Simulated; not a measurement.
# PtS: single-point calculation

- system: PtS (F-43m, 2 atoms in the cell)
- method: DFT, PBE, plane waves, PAW

The structure was built on a prototype by a generator; it need not be a known phase.

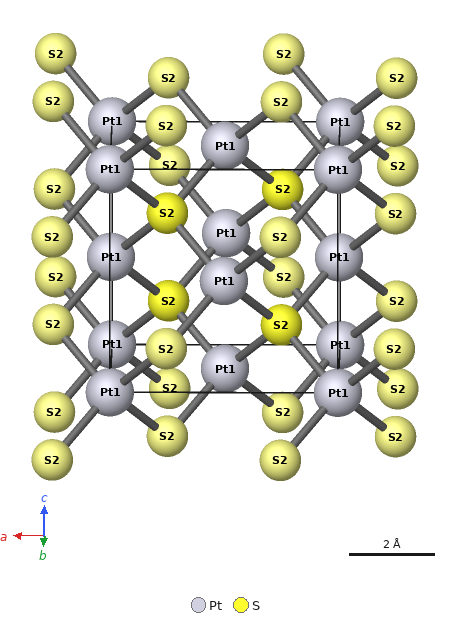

*The structure as given in the input (ball-and-stick view of the cell 4 times as large as that of the calculation, set on its symmetry axes, seen at an oblique angle; neighbours outside the cell are drawn fainter; atoms are numbered from 1 in the order of the input). An atom can appear more than once, as a periodic image.*

Near neighbours in the periodic cell (some may lie outside the picture): Pt has 4 S at 2.35 Å; S has 4 Pt at 2.35 Å.

What the run reported:

| quantity | value |
| --- | --- |
| outcome | refused by the program |
| space group (tolerance 0.01 Å) | F-43m (216) |
| hardware | 2 threads of Arm Neoverse V2, 24 GiB of memory available, shared host |

What went wrong:

The input was spoiled on purpose: a moment without spin polarisation (`magnetization` and `crystal.atoms[0].spin`). The program refused the input: “inconsistent input (magnetization.spin_polarized): false but per-atom `spin:`, `per_species`, `initial_magnetization`, `magnetic_field`, or `spin_locking` is set”

The input:
```yaml
crystal:
  lattice:
    - [0.0, 2.7081374049, 2.7081374049]
    - [2.7081374049, 0.0, 2.7081374049]
    - [2.7081374049, 2.7081374049, 0.0]
  atoms:
    - { symbol: Pt, position: [0.0, 0.0, 0.0], spin: 2.0 }
    - { symbol: S, position: [0.25, 0.25, 0.25] }
basis:
  ecutwfc: 420
  ecutrho_ratio: 4
kpoints:
  mp_grid: { grid: [10, 10, 10] }
hamiltonian:
  xc: pbe
scf:
  occupations: { method: gaussian, width: 0.05 }
  max_iter: 50
output:
  forces: true
  stress: true
```

Launched with:
```bash
dft run input.yaml --threads 2 --pin off --max-ram 2662MiB --backend cpu --events-out ev --progress --plain --runs-dir out
```

What the program printed:
```
Error: inconsistent input (magnetization.spin_polarized): false but per-atom `spin:`, `per_species`, `initial_magnetization`, `magnetic_field`, or `spin_locking` is set
```

Run time: the run behind this (2 atoms in its input) lasted 0.02 s of wall time on 2 threads of Arm Neoverse V2. The machine was shared with other jobs. The program was a development build.
